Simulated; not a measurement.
## Geometry relaxation of AlH3O2 (part 1 of 2)

- system: AlH3O2
- method: RKS B3LYP/def2-mTZVP

The input holds or restrains some coordinates. It belongs to a series of runs on one base structure; here: pulled along the bonds that form and break, towards end B. Figures and captions count atoms from 1; the log counts them from 0 in places.

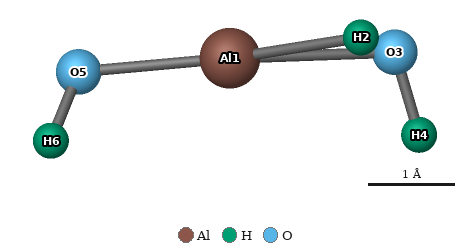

The starting structure (ball-and-stick view, seen at a tilt; atoms are numbered from 1 in the order of the input). Sticks mark near contacts. Bond lengths as drawn: Al–H 1.76 Å, Al–O 1.78 to 1.98 Å and H–O 1.01 Å.

## Input file
```yaml
crystal:
  periodic: [false, false, false]
  atoms:
    - { symbol: Al, position_ang: [0.0, 0.0, 0.0] }
    - { symbol: H, position_ang: [1.0658, 0.0, 1.4006] }
    - { symbol: O, position_ang: [1.9504, 0.0, 0.3409] }
    - { symbol: H, position_ang: [2.2503, -0.9519, 0.186] }
    - { symbol: O, position_ang: [-1.5415, 0.0, -0.89] }
    - { symbol: H, position_ang: [-2.0512, -0.8467, -0.6815] }
basis:
  gaussian: { orbitals: def2-mTZVP }
hamiltonian:
  xc: b3lyp
relax:
  f_tol: 0.15
  max_steps: 25
  restrain:
    - { distance: [1, 2], at: 1.01, k: 30.0 }
    - { distance: [0, 1], at: 2.76, k: 30.0 }
    - { distance: [0, 2], at: 2.98, k: 30.0 }
output:
  orbitals: {}
```

Machine: 1 thread of Arm Neoverse V2, 24 GiB of memory available, shared host.

Run as:
```bash
dft run input.yaml --threads 1 --pin off --max-ram 2048MiB --backend cpu --events-out ev --progress --plain --runs-dir out
```

## What the program printed
```
The last accepted step is kept in [file] (removed where the run ends without a failure and the disk answers)
Engine: dft, aarch64-unknown-linux-gnu
Functional definition: B3LYP
  parameter a0 = 0.2
  parameter ax = 0.72
  parameter ac = 0.81
  exchange = (1 - a0 - ax)*slater_x + ax*b88_x + a0*exact_x
  correlation = (1 - ac)*vwn_rpa_c + ac*lyp_c
684 factors; their error is unknown
mean field evaluation 1: about -10728.8347 eV, gradient 8.5e1 eV
mean field evaluation 2: about -10661.1631 eV, gradient 1.9e2 eV
mean field evaluation 4: about -10740.7275 eV, gradient 1.6e1 eV
mean field evaluation 8: about -10741.2024 eV, gradient 1.4e-1 eV
mean field evaluation 16: about -10741.2417 eV, gradient 3.3e-5 eV
mean field -10741.24172164 eV, -394.7333525952 hartree, gradient 3.3e-5 eV, S^2 0.000000; 0 other end points of the search recorded, 0 dependent functions left out
the calculation of the forces begins
reference -10741.24194568 eV, -394.7333608283 hartree; 16, 16 occupied and 63, 63 virtual orbitals, 684 factors
relax step   1: F+E_penalty+E_count = -10741.24172164 eV  Δ(F+E_penalty+E_count) = +0.000e0 eV  max|allowed force component| = 1.635e0 eV/Å  E_restraint = 32.05872733 eV  max|allowed force component, restraints' pulls added| = 4.825e1 eV/Å  Δτ_max = 0.0000 Å  (26 SCF iters, accepted)
  distance H 1 - O 2 = 1.3804 Å
  distance Al 0 - H 1 = 1.7600 Å
  distance Al 0 - O 2 = 1.9800 Å
these checks for a lower state are left out or cut short: starts, cluster_reference, orbital_swaps, neighbouring_geometries, increment
684 factors; their error is unknown
mean field -10740.93566041 eV, -394.7221050523 hartree, gradient 1.8e-5 eV, S^2 0.000000; 0 other end points of the search recorded, 0 dependent functions left out
[... from here on the field's lines of each further geometry are left out, up to the last ...]
relax step   2: F+E_penalty+E_count = -10740.93566041 eV  Δ(F+E_penalty+E_count) = +3.061e-1 eV  max|allowed force component| = 2.723e0 eV/Å  E_restraint = 16.67862912 eV  max|allowed force component, restraints' pulls added| = 3.215e1 eV/Å  Δτ_max = 0.1965 Å  (36 SCF iters, accepted)
relax step   3: F+E_penalty+E_count = -10740.62961026 eV  Δ(F+E_penalty+E_count) = +3.061e-1 eV  max|allowed force component| = 8.712e0 eV/Å  E_restraint = 5.65921012 eV  max|allowed force component, restraints' pulls added| = 1.506e1 eV/Å  Δτ_max = 0.1949 Å  (34 SCF iters, accepted)
relax step   4: F+E_penalty+E_count = -10741.83883934 eV  Δ(F+E_penalty+E_count) = -1.209e0 eV  max|allowed force component| = 6.164e0 eV/Å  E_restraint = 0.91326560 eV  max|allowed force component, restraints' pulls added| = 5.398e0 eV/Å  Δτ_max = 0.1927 Å  (32 SCF iters, accepted)
relax step   5: F+E_penalty+E_count = -10742.66449049 eV  Δ(F+E_penalty+E_count) = -8.257e-1 eV  max|allowed force component| = 2.135e0 eV/Å  E_restraint = 0.03732457 eV  max|allowed force component, restraints' pulls added| = 2.224e0 eV/Å  Δτ_max = 0.1949 Å  (35 SCF iters, accepted)
relax step   6: F+E_penalty+E_count = -10742.82681092 eV  Δ(F+E_penalty+E_count) = -1.623e-1 eV  max|allowed force component| = 9.156e-1 eV/Å  E_restraint = 0.00843809 eV  max|allowed force component, restraints' pulls added| = 8.967e-1 eV/Å  Δτ_max = 0.1942 Å  (33 SCF iters, accepted)
relax step   7: F+E_penalty+E_count = -10742.96942510 eV  Δ(F+E_penalty+E_count) = -1.426e-1 eV  max|allowed force component| = 7.668e-1 eV/Å  E_restraint = 0.01274444 eV  max|allowed force component, restraints' pulls added| = 5.833e-1 eV/Å  Δτ_max = 0.1998 Å  (33 SCF iters, accepted)
relax step   8: F+E_penalty+E_count = -10743.05577288 eV  Δ(F+E_penalty+E_count) = -8.635e-2 eV  max|allowed force component| = 6.847e-1 eV/Å  E_restraint = 0.01421736 eV  max|allowed force component, restraints' pulls added| = 4.983e-1 eV/Å  Δτ_max = 0.1997 Å  (33 SCF iters, accepted)
relax step   9: F+E_penalty+E_count = -10743.11554038 eV  Δ(F+E_penalty+E_count) = -5.977e-2 eV  max|allowed force component| = 6.254e-1 eV/Å  E_restraint = 0.01036715 eV  max|allowed force component, restraints' pulls added| = 3.761e-1 eV/Å  Δτ_max = 0.1269 Å  (28 SCF iters, accepted)
relax step  10: F+E_penalty+E_count = -10743.16904372 eV  Δ(F+E_penalty+E_count) = -5.350e-2 eV  max|allowed force component| = 4.609e-1 eV/Å  E_restraint = 0.01307104 eV  max|allowed force component, restraints' pulls added| = 4.032e-1 eV/Å  Δτ_max = 0.1596 Å  (32 SCF iters, accepted)
relax step  11: F+E_penalty+E_count = -10743.17278651 eV  Δ(F+E_penalty+E_count) = -3.743e-3 eV  max|allowed force component| = 4.722e-1 eV/Å  E_restraint = 0.01519364 eV  max|allowed force component, restraints' pulls added| = 5.745e-1 eV/Å  Δτ_max = 0.0196 Å  (27 SCF iters, accepted)
relax step  12: F+E_penalty+E_count = -10743.17677616 eV  Δ(F+E_penalty+E_count) = -3.990e-3 eV  max|allowed force component| = 5.070e-1 eV/Å  E_restraint = 0.01583458 eV  max|allowed force component, restraints' pulls added| = 6.220e-1 eV/Å  Δτ_max = 0.0240 Å  (27 SCF iters, accepted)
relax step  13: F+E_penalty+E_count = -10743.18044384 eV  Δ(F+E_penalty+E_count) = -3.668e-3 eV  max|allowed force component| = 5.170e-1 eV/Å  E_restraint = 0.01604635 eV  max|allowed force component, restraints' pulls added| = 6.322e-1 eV/Å  Δτ_max = 0.0245 Å  (27 SCF iters, accepted)
relax step  14: F+E_penalty+E_count = -10743.18427755 eV  Δ(F+E_penalty+E_count) = -3.834e-3 eV  max|allowed force component| = 4.758e-1 eV/Å  E_restraint = 0.01549504 eV  max|allowed force component, restraints' pulls added| = 5.707e-1 eV/Å  Δτ_max = 0.0228 Å  (28 SCF iters, accepted)
relax step  15: F+E_penalty+E_count = -10743.18540528 eV  Δ(F+E_penalty+E_count) = -1.128e-3 eV  max|allowed force component| = 4.645e-1 eV/Å  E_restraint = 0.01473855 eV  max|allowed force component, restraints' pulls added| = 5.095e-1 eV/Å  Δτ_max = 0.0239 Å  (27 SCF iters, accepted)
relax step  16: F+E_penalty+E_count = -10742.94165620 eV  Δ(F+E_penalty+E_count) = +2.437e-1 eV  max|allowed force component| = 2.963e0 eV/Å  E_restraint = 0.03974375 eV  max|allowed force component, restraints' pulls added| = 3.591e0 eV/Å  Δτ_max = 0.1976 Å  (34 SCF iters, rejected (line search))
relax step  17: F+E_penalty+E_count = -10743.18897568 eV  Δ(F+E_penalty+E_count) = -3.570e-3 eV  max|allowed force component| = 6.507e-1 eV/Å  E_restraint = 0.00974182 eV  max|allowed force component, restraints' pulls added| = 1.989e-1 eV/Å  Δτ_max = 0.0982 Å  (28 SCF iters, accepted)
relax step  18: F+E_penalty+E_count = -10743.19195254 eV  Δ(F+E_penalty+E_count) = -2.977e-3 eV  max|allowed force component| = 6.114e-1 eV/Å  E_restraint = 0.01030948 eV  max|allowed force component, restraints' pulls added| = 5.024e-1 eV/Å  Δτ_max = 0.0976 Å  (29 SCF iters, accepted)
relax step  19: F+E_penalty+E_count = -10743.20203333 eV  Δ(F+E_penalty+E_count) = -1.008e-2 eV  max|allowed force component| = 6.800e-1 eV/Å  E_restraint = 0.01049053 eV  max|allowed force component, restraints' pulls added| = 1.704e-1 eV/Å  Δτ_max = 0.1492 Å  (29 SCF iters, accepted)
relax step  20: F+E_penalty+E_count = -10743.20644666 eV  Δ(F+E_penalty+E_count) = -4.413e-3 eV  max|allowed force component| = 6.288e-1 eV/Å  E_restraint = 0.01042680 eV  max|allowed force component, restraints' pulls added| = 1.860e-1 eV/Å  Δτ_max = 0.1121 Å  (28 SCF iters, accepted)
the calculation of the forces begins
reference -10743.20852020 eV, -394.8056311091 hartree; 16, 16 occupied and 63, 63 virtual orbitals, 684 factors
relax step  21: F+E_penalty+E_count = -10743.20829619 eV  Δ(F+E_penalty+E_count) = -1.850e-3 eV  max|allowed force component| = 6.766e-1 eV/Å  E_restraint = 0.01057430 eV  max|allowed force component, restraints' pulls added| = 3.279e-2 eV/Å  Δτ_max = 0.0630 Å  (28 SCF iters, accepted)
  distance H 1 - O 2 = 0.9849 Å
  distance Al 0 - H 1 = 2.7664 Å
  distance Al 0 - O 2 = 2.9743 Å
```

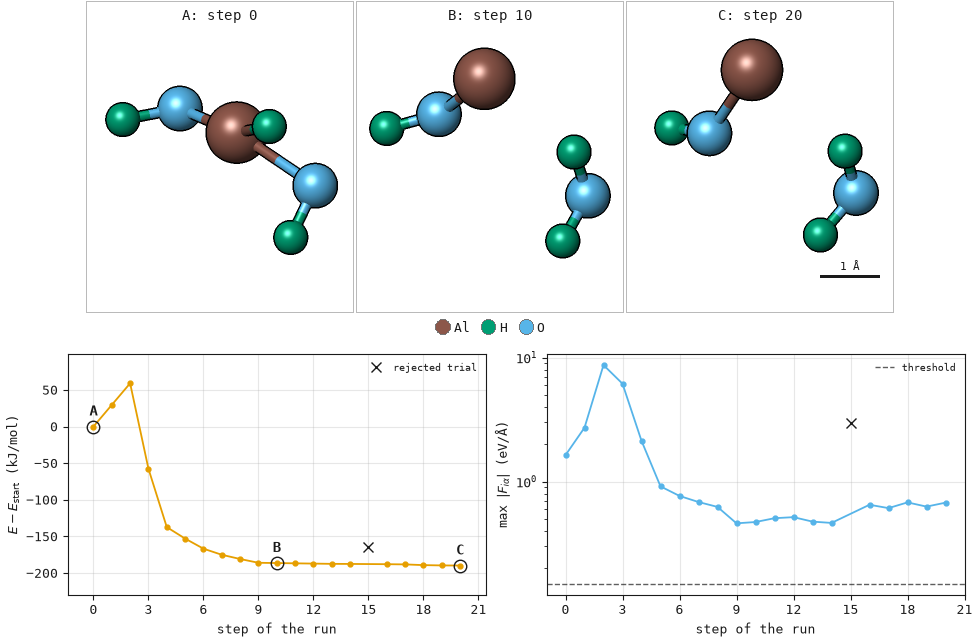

Frames of the restrained relaxation (ball-and-stick view, seen at a tilt) above the curves, on which the letters mark them (the first geometry is step 0 here and step 1 in the log).

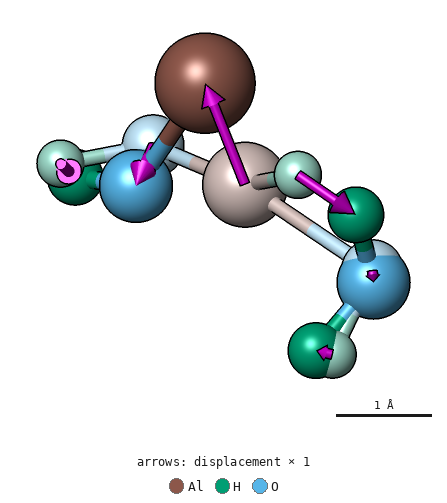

Start (faint) and end (solid) with the displacements as pink arrows, at true length (ball-and-stick view, seen at a tilt). The two geometries are laid on each other by the best rigid fit. Al1 moves most after the best rigid fit: 1.15 Å. Largest moves by element: Al 1.15 Å, H 0.76 Å, O 0.58 Å. Among the contacts that change: Al1–H2 1.760 → 2.766 Å, Al1–O3 1.980 → 2.974 Å, H2–O3 1.380 → 0.985 Å, Al1–O5 1.780 → 1.715 Å. New bonds form: H2–O3 (1.38 → 0.98 Å). Bonds break: Al1–H2 (1.76 → 2.77 Å), Al1–O3 (1.98 → 2.97 Å). Among the angles that change: Al1–O5–H6 109.5° → 134.7°. Over 20 geometry steps the energy falls by 189.7 kJ/mol. The largest force component goes from 1.6 to 0.68 eV/Å. The line search rejected the trial step at point 15 (counted from 0) and went back. (Atoms are counted from 1 in the order of the input.)

```
684 factors; their error is unknown
mean field -10743.20829619 eV, -394.8056228770 hartree, gradient 1.7e-5 eV, S^2 0.000000; 1 other end points of the search recorded, 0 dependent functions left out
the calculation of the forces begins
reference -10743.20852020 eV, -394.8056311091 hartree; 16, 16 occupied and 63, 63 virtual orbitals, 684 factors
Total energy: -10743.20852020 eV, -394.8056311091 hartree
Atom 0 at    -0.841522     0.578120     0.429618 Å, force    -0.006231     0.009035    -0.037465 eV/Å
Atom 1 at     1.790448     0.210481     1.198034 Å, force     0.368327    -0.292625    -0.610949 eV/Å
Atom 2 at     2.040968    -0.145931     0.314749 Å, force    -0.357810     0.281917     0.676577 eV/Å
Atom 3 at     2.048894    -1.107613     0.435110 Å, force    -0.001495     0.023745    -0.010425 eV/Å
Atom 4 at    -1.274767    -0.557286    -0.780249 Å, force     0.002250    -0.010034    -0.005423 eV/Å
Atom 5 at    -2.090221    -0.776370    -1.241263 Å, force    -0.005042    -0.012038    -0.012316 eV/Å
Dipole moment:    -0.175805    -0.187593     0.201343 e Å
```

## Trajectory as extended XYZ (Å, eV, eV/Å), 21 frames, from step=1 to step=21
```
6
Properties=species:S:1:pos:R:3:forces:R:3 step=1 energy=-10741.24172
Al    0.0000    0.0000    0.0000   -0.5295   0.3605   0.5781
H     1.0658    0.0000    1.4006   -0.1084  -0.1475  -0.0621
O     1.9504    0.0000    0.3409   -0.5202  -1.1856  -1.0633
H     2.2503   -0.9519    0.1860   -0.0289   1.1075   0.3928
O    -1.5415    0.0000   -0.8900    0.5234  -1.6352   0.6293
H    -2.0512   -0.8467   -0.6815    0.6634   1.5004  -0.4747
6
Properties=species:S:1:pos:R:3:forces:R:3 step=2 energy=-10740.93566
Al   -0.1674    0.0042   -0.1029    2.7227   0.4509   2.3840
H     1.1967   -0.0012    1.4609    1.7260  -0.4197  -2.6788
O     2.0224   -0.0034    0.4076   -1.6719  -0.4044   1.4109
H     2.2538   -0.9497    0.1885   -0.1287   0.6723   0.7036
O    -1.5793   -0.0054   -0.9141   -2.5492  -1.0542  -1.3433
H    -2.0524   -0.8430   -0.6841   -0.0990   0.7551  -0.4764
6
Properties=species:S:1:pos:R:3:forces:R:3 step=3 energy=-10740.62961
Al   -0.3389    0.0126   -0.1950    8.7118   0.6961   5.3683
H     1.3536   -0.0091    1.4630    3.0873  -0.6295  -3.8874
O     2.1043   -0.0041    0.5237   -1.9344  -0.4886   2.8353
H     2.2501   -0.9440    0.1989   -0.4638   1.0648   1.0945
O    -1.6335   -0.0115   -0.9451   -8.4984  -0.5120  -4.9865
H    -2.0618   -0.8426   -0.6895   -0.9027  -0.1308  -0.4242
6
Properties=species:S:1:pos:R:3:forces:R:3 step=4 energy=-10741.83884
Al   -0.4335    0.0439   -0.2479    6.1636   0.8938   3.5628
H     1.5449   -0.0269    1.4486    1.5567  -0.5776  -1.9735
O     2.2013   -0.0134    0.6587   -0.5156  -0.8000   0.9080
H     2.2366   -0.9210    0.2253   -0.3809   1.3584   1.2385
O    -1.7686   -0.0250   -1.0208   -5.3979   0.3009  -3.6206
H    -2.1068   -0.8562   -0.7078   -1.4259  -1.1756  -0.1151
```

Run time: the B3LYP/def2-mTZVP relaxation behind this (6 atoms in its input) took 32 s on one thread of Arm Neoverse V2. The machine was shared, and the program was a development build.
